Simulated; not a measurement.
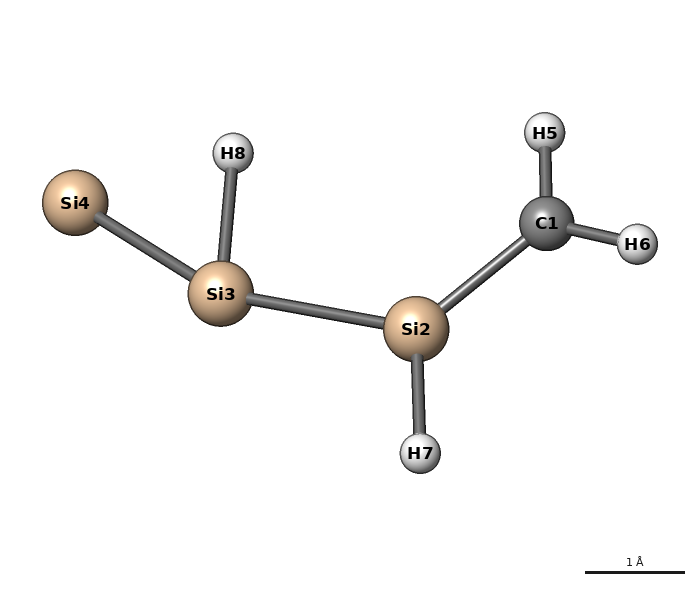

The geometry was computed by an optimisation with PBE0-D4/def2-TZVP. No frequency run is at hand to confirm it as a minimum.

Give the bond lengths.

```json
{"bond": "C1–Si2", "length (Å)": "1.707"}
{"bond": "C1–H5", "length (Å)": "1.083"}
{"bond": "C1–H6", "length (Å)": "1.085"}
{"bond": "Si2–Si3", "length (Å)": "2.296"}
{"bond": "Si2–H7", "length (Å)": "1.481"}
{"bond": "Si3–Si4", "length (Å)": "2.114"}
{"bond": "Si3–H8", "length (Å)": "1.636"}
```

Run time: a run of the PBE0-D4/def2-TZVP calculation behind this (8 atoms in its input) took 78 s of wall time on 2 threads of Intel Xeon Platinum 8259CL. The host was shared, and the program was a development build.
